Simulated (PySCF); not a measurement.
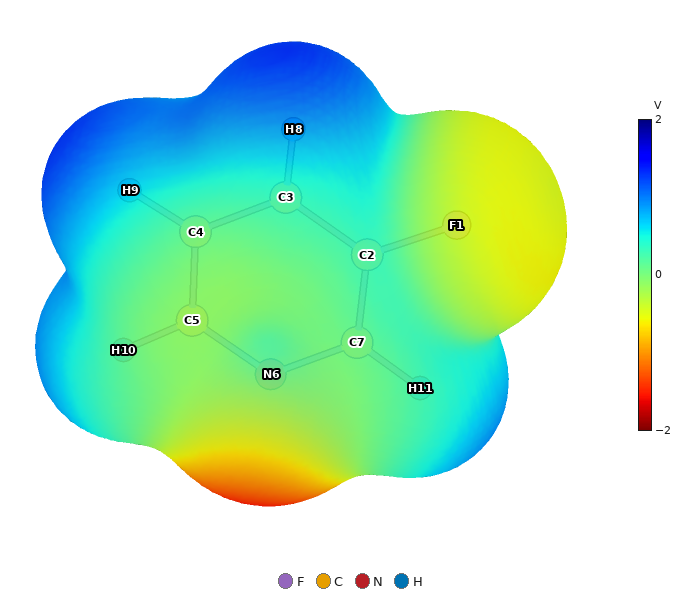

Figure 1: C5H4FN (SMILES Fc1cccnc1). The electrostatic potential painted on the density surface at 0.002 e/bohr³, seen at a tilt; the colour scale runs from red (negative) to blue (positive).

Geometry: GFN2-xTB.

Level of theory: PBE0/pcSseg-1, SCF density, gas phase, non-relativistic in PySCF.

```yaml
atoms:
  - { symbol: F, position_ang: [2.5695, 0.2483, 0.0212] }
  - { symbol: C, position_ang: [1.2394, 0.0430, 0.0061] }
  - { symbol: C, position_ang: [0.3753, 1.1245, 0.0327] }
  - { symbol: C, position_ang: [-0.9829, 0.8531, 0.0155] }
  - { symbol: C, position_ang: [-1.3941, -0.4719, -0.0247] }
  - { symbol: N, position_ang: [-0.5566, -1.4942, -0.0494] }
  - { symbol: C, position_ang: [0.7402, -1.2504, -0.0351] }
  - { symbol: H, position_ang: [0.7610, 2.1321, 0.0665] }
  - { symbol: H, position_ang: [-1.7044, 1.6546, 0.0338] }
  - { symbol: H, position_ang: [-2.4438, -0.7314, -0.0368] }
  - { symbol: H, position_ang: [1.4019, -2.1051, -0.0558] }
```

Describe the electrostatic potential map.

The most negative region (about −1.7 V) lies over N6, the most positive (about +1.3 V) over H8 and H9. N6 is a likely acceptor of a hydrogen bond.

How polar is the molecule by this calculation?

Its dipole moment is 2.05 D.

A run of the PBE0/pcSseg-1 NMR shielding calculation behind this (11 atoms in its input) took 21 s on one thread of Intel Xeon Platinum 8259CL, with a peak memory of 0.66 GiB. The host was shared with other jobs, which can slow a run.
